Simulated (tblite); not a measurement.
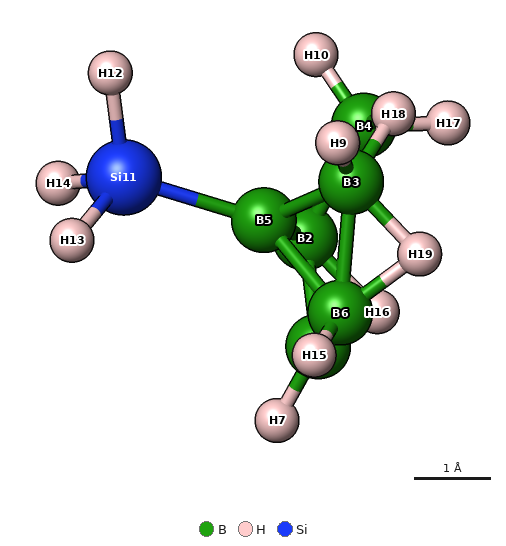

*The structure as given in the input (ball-and-stick view, seen at a tilt; atoms are numbered from 1 in the order of the input).*

**Run report: B$_{6}$SiH$_{12}$, relaxed scan**

- system: B$_{6}$SiH$_{12}$ (nido-B6H10 (SiH3 for H, site d on B))
- method: GFN2-xTB relaxed scan under a harmonic restraint, gas phase (tblite 0.8.0)

Input file
```
{"job": {"xc": "GFN2-xTB", "basis": "xTB", "coordinate": [["d", [16, 1], 1], ["d", [9, 1], -1]], "kind": "drive"}, "charge": 0, "multiplicity": 1}
B     -1.358555    -1.179376    -0.451729
B     -1.349724     0.110486     0.717355
B      0.691686     0.609049    -1.258613
B     -0.537983     1.646478     0.127905
B      0.159546    -0.212949     0.181723
B     -0.165359    -0.900251    -1.522501
H     -1.785209    -2.229939    -0.123116
H     -1.926841     0.209545     1.732432
H      1.785600     0.789824    -1.657572
H      0.001705     2.166377     1.019541
Si     1.541448    -0.711701     1.478592
H      2.599321     0.295237     1.701100
H      2.269454    -1.928837     1.063084
H      1.062044    -1.025186     2.839280
H      0.487452    -1.710858    -2.079600
H     -2.226370    -0.246948    -0.275884
H     -1.426448     2.313414    -0.344790
H      0.278278     1.772119    -0.925114
H     -0.146131     0.245397    -2.213343
```

The first line tells a small driver script what to run in tblite; the rest is the geometry in Å.

Command:
```bash
OMP_NUM_THREADS=1 python <driver script> task.json out
```

Log
```
point  coordinate     E/eV
  0     -0.204     -412.38357
  1     -0.350     -412.43368
  2     -0.496     -412.46400
  3     -0.640     -412.47324
  4     -0.788     -412.46824
  5     -0.938     -412.44815
  6     -1.094     -412.42746
  7     -1.251     -412.42914
```

Key numbers

```csv
quantity,value
outcome,converged
hardware,"1 CPU thread, shared host"
wall time,1.3 s
peak memory,0.18 GiB
```

Hardware: one thread of Arm Neoverse V1. The machine was shared with other jobs.
